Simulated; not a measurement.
# SiTe₂: zone-centre modes as displacements

SiTe₂ (space group Fm3̄m, No. 225). Drawn is one of the zone-centre modes. The arrows give direction and relative size of each atom's displacement. Modes computed with LDA by linear response.

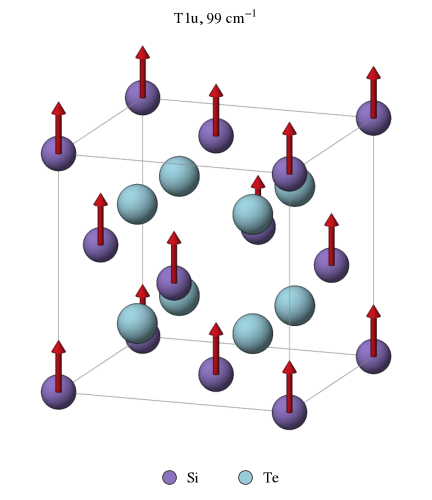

The T1u mode at 99 cm⁻¹ is threefold, so the motion can also point elsewhere; in it Si has 90 % of the kinetic energy.

This is a hypothetical crystal: its structure was drawn up for calculations, not measured.

Run time: 76 s on 2 threads of Arm Neoverse V2, shared host (DFPT phonons, LDA, SiTe2, 3 atoms, k-mesh 8×8×8, cutoff 1120 eV).
